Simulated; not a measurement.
BSiAsH₆: several calculations on one system

**1. Relaxation**

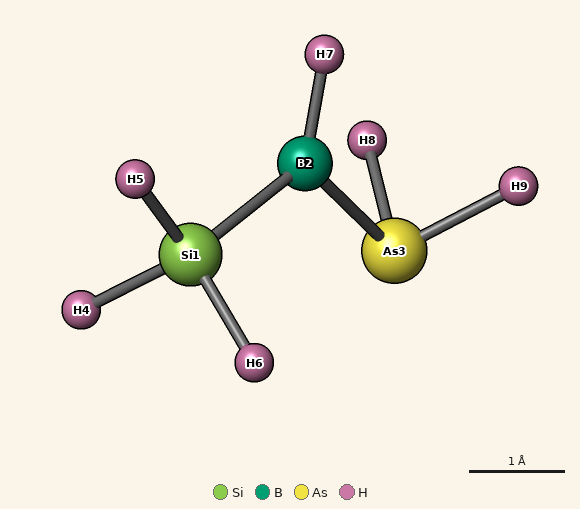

BSiAsH6, before the relaxation. Style: ball-and-stick. Shown from a free direction.

The run was meant to prepare an end point of a later path (torsion) calculation, from a guessed geometry; whether the relaxed structure still is that end point isn't judged here.

Theory: RKS PBE/def2-SVP.

Input
```yaml
crystal:
  periodic: [false, false, false]
  atoms:
    - { symbol: Si, position_ang: [-0.68177, 1.03755, -0.96813] }
    - { symbol: B, position_ang: [0.52876, -0.14779, 0.0171] }
    - { symbol: As, position_ang: [-0.11577, -1.35764, 1.52542] }
    - { symbol: H, position_ang: [-1.75007, 0.28203, -1.6523] }
    - { symbol: H, position_ang: [-0.06147, 1.86819, -2.01299] }
    - { symbol: H, position_ang: [-1.37586, 1.98679, -0.0755] }
    - { symbol: H, position_ang: [1.67253, -0.18824, -0.25074] }
    - { symbol: H, position_ang: [0.72327, -2.51119, 1.02492] }
    - { symbol: H, position_ang: [1.06039, -0.96969, 2.39221] }
basis:
  gaussian: { orbitals: def2-SVP }
hamiltonian:
  xc: pbe
relax:
  f_tol: 0.015
  max_steps: 40
```

Launched with:
```bash
dft run input.yaml --threads 2 --pin off --max-ram 3072MiB --backend cpu --events-out ev --progress --plain --runs-dir out
```

Question: What does the optimiser find from here?

Answer: The atom that moves furthest after the best rigid fit is H7 (1.62 Å). By element the largest moves are H 1.62 Å, B 0.63 Å, As 0.38 Å, Si 0.12 Å. Near-neighbour distances that change, for instance: B2–As3 2.038 → 1.980 Å, Si1–B2 1.960 → 2.015 Å, B2–H7 1.175 → 1.217 Å, Si1–H5 1.472 → 1.512 Å. Among the angles between lasting bonds that change: H8–As3–H9 87.4° → 98.5°, B2–As3–H9 91.5° → 102.6°, B2–As3–H8 91.9° → 102.9°. Among other motions, groups turn about B2–As3 by about 90°, Si1–B2 by about 65°. After 19 geometry steps the energy has fallen by 50.9 kJ/mol. The largest force component goes from 1.1 to 0.006 eV/Å.

Step by step:

```json
{"step": "0", "E − E(0), kJ/mol": "0.00", "largest force component, eV/Å": "1.1167"}
{"step": "1", "E − E(0), kJ/mol": "-11.93", "largest force component, eV/Å": "0.2890"}
{"step": "2", "E − E(0), kJ/mol": "-12.90", "largest force component, eV/Å": "0.0783"}
{"step": "3", "E − E(0), kJ/mol": "-13.03", "largest force component, eV/Å": "0.0316"}
{"step": "4", "E − E(0), kJ/mol": "-13.37", "largest force component, eV/Å": "0.0601"}
{"step": "5", "E − E(0), kJ/mol": "-13.82", "largest force component, eV/Å": "0.0427"}
{"step": "6", "E − E(0), kJ/mol": "-17.59", "largest force component, eV/Å": "0.3231"}
{"step": "7", "E − E(0), kJ/mol": "-22.18", "largest force component, eV/Å": "0.4445"}
{"step": "8", "E − E(0), kJ/mol": "-27.54", "largest force component, eV/Å": "0.6323"}
{"step": "9", "E − E(0), kJ/mol": "-33.02", "largest force component, eV/Å": "0.7118"}
{"step": "10", "E − E(0), kJ/mol": "-39.81", "largest force component, eV/Å": "0.7581"}
{"step": "11", "E − E(0), kJ/mol": "-42.79", "largest force component, eV/Å": "0.5720"}
{"step": "12", "E − E(0), kJ/mol": "-46.43", "largest force component, eV/Å": "0.4061"}
{"step": "13", "E − E(0), kJ/mol": "-48.85", "largest force component, eV/Å": "0.2668"}
{"step": "14", "E − E(0), kJ/mol": "-49.07", "largest force component, eV/Å": "0.2931"}
{"step": "15", "E − E(0), kJ/mol": "-50.29", "largest force component, eV/Å": "0.0960"}
{"step": "16", "E − E(0), kJ/mol": "-50.47", "largest force component, eV/Å": "0.0804"}
{"step": "17", "E − E(0), kJ/mol": "-50.75", "largest force component, eV/Å": "0.0530"}
{"step": "18", "E − E(0), kJ/mol": "-50.88", "largest force component, eV/Å": "0.0334"}
{"step": "19", "E − E(0), kJ/mol": "-50.89", "largest force component, eV/Å": "0.0060"}
```

Final geometry:

```xyz
9

Si   -0.6754    1.0440   -0.8510
B     0.3475   -0.6212   -0.3618
As    0.2299   -1.4671    1.4246
H    -1.5772    0.8338   -2.0433
H     0.3314    2.1022   -1.2417
H    -1.5095    1.6039    0.2735
H     0.9335   -1.2537   -1.2209
H     1.6520   -1.9777    1.6540
H     0.2679   -0.2642    2.3664
```

After the run, drawn alike:

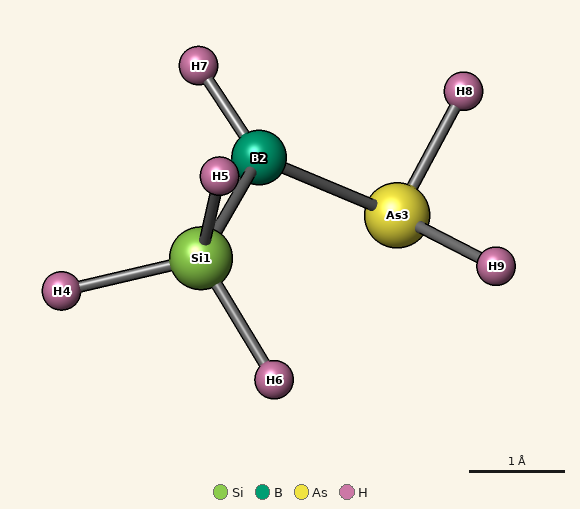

**2. Relaxation**

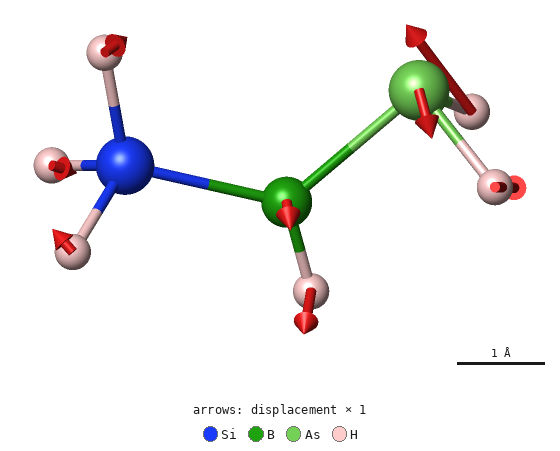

A relaxation of BSiAsH$_{6}$. The starting structure is drawn; red arrows show the displacements, at their true length. The two geometries are superimposed by the best rigid fit.

A ball-and-stick model, seen at a tilt.

The run was meant to prepare an end point of a later path (torsion) calculation, from a guessed geometry; whether the relaxed structure still is that end point isn't judged here.

The calculation used an electronic-structure code, RKS PBE/def2-SVP. (no spin polarisation; force threshold 0.015 eV/Å; at most 40 steps)

**Which element moves most?**

Hydrogen: up to 1.54 Å, against 0.62 Å for arsenic.

**Describe the change and its energy.**

The atom that moves furthest after the best rigid fit is an H atom (1.54 Å). Largest moves by element: H 1.54 Å, As 0.62 Å, B 0.42 Å, Si 0.10 Å. Near-neighbour distances that change, for instance: As–B 2.038 → 1.981 Å, B–Si 1.960 → 2.014 Å, B–H 1.175 → 1.217 Å, H–Si 1.477 → 1.513 Å. Among the angles between lasting bonds that change: H–As–H 87.4° → 98.4°, B–As–H 91.5° → 102.5°, B–As–H 91.9° → 102.6°. Among other motions, groups turn about As–B by about 90°. The energy falls by 50.9 kJ/mol in 19 geometry steps. The largest force component goes from 0.79 to 0.0054 eV/Å. The run took 32 s on 2 threads of Arm Neoverse V1, with other jobs on the host, peak memory 0.13 GiB.

**3. Path**

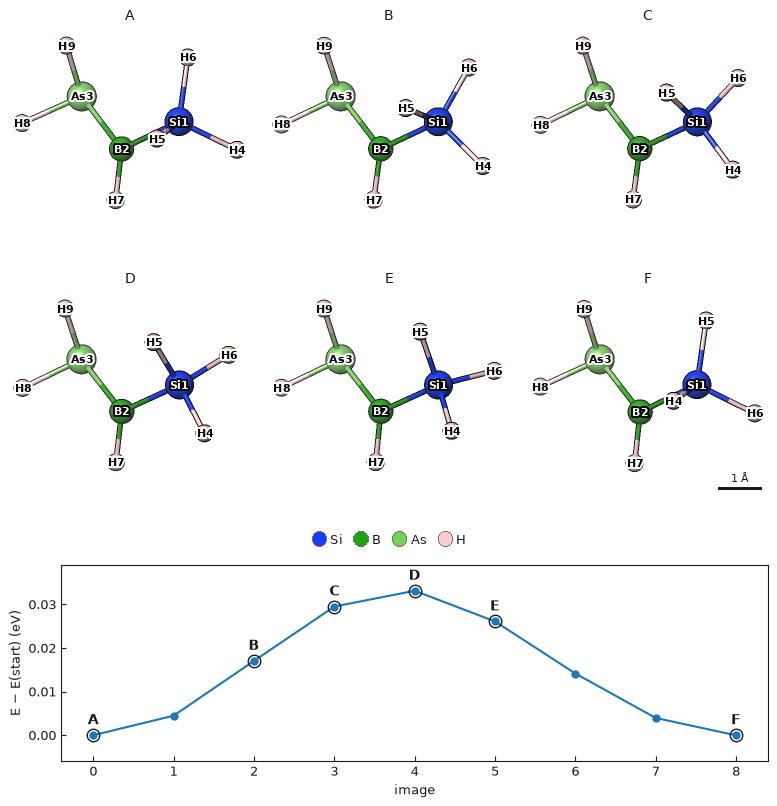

A nudged-elastic-band calculation for BSiAsH₆. Images are numbered from 0 (start) to 8 (end). Frames A to F are images 0, 2, 3, 4, 5, 8. Style: ball-and-stick. Shown from a free direction.

These are results of RKS PBE/def2-SVP, not measurements.

Input
```yaml
crystal:
  periodic: [false, false, false]
  atoms:
    - { symbol: Si, position_ang: [-0.666284, 1.043752, -0.858551] }
    - { symbol: B, position_ang: [0.37536, -0.606689, -0.35863] }
    - { symbol: As, position_ang: [0.209001, -1.486985, 1.407153] }
    - { symbol: H, position_ang: [-1.516669, 0.834863, -2.088193] }
    - { symbol: H, position_ang: [0.330024, 2.131118, -1.191803] }
    - { symbol: H, position_ang: [-1.555496, 1.564487, 0.242328] }
    - { symbol: H, position_ang: [1.008321, -1.210267, -1.20515] }
    - { symbol: H, position_ang: [1.632694, -1.969634, 1.682659] }
    - { symbol: H, position_ang: [0.183058, -0.300636, 2.370176] }
basis:
  gaussian: { orbitals: def2-SVP }
hamiltonian:
  xc: pbe
neb:
  order_check: false
  images: 7
  f_tol: 0.05
  max_iterations: 60
  initial_path: idpp
  final_atoms:
    - { symbol: Si, position_ang: [-0.71790707, 1.04039511, -0.81794133] }
    - { symbol: B, position_ang: [-0.08875909, -0.77011708, -0.19957756] }
    - { symbol: As, position_ang: [0.55209846, -1.11434803, 1.64279428] }
    - { symbol: H, position_ang: [0.19961838, 1.47784021, -1.93819423] }
    - { symbol: H, position_ang: [-0.66829103, 2.10294934, 0.25096668] }
    - { symbol: H, position_ang: [-2.11747, 1.00717161, -1.383022] }
    - { symbol: H, position_ang: [-0.24542974, -1.74761833, -0.90805145] }
    - { symbol: H, position_ang: [1.68341683, -2.11801066, 1.42062747] }
    - { symbol: H, position_ang: [1.40273228, 0.12174683, 1.93238714] }
```

Launched with:
```bash
dft run input.yaml --threads 2 --pin off --max-ram 3072MiB --backend cpu --events-out ev --progress --plain --runs-dir out
```

### Read off the barrier and say what moves.

The motion is a rotation about the Si1–B2 bond by about 120°. No bond forms or breaks between the ends. Bond angles that change up to the highest image, for instance: B2–Si1–H6 114.0° → 109.5°, B2–Si1–H5 107.6° → 111.7°. The two ends have the same energy, and the highest point, image 4, lies 0.033 eV above the start. The band converged in 4 iterations. The largest component of the band force went from 0.87 to 0.043 eV/Å. The climbing image converged on the top of the path. Its vibrational analysis gives one imaginary mode (115i cm⁻¹), as a transition state must have.

Cost: 49 s on 2 threads of Arm Neoverse V1, with other jobs on the host, peak memory 0.13 GiB.
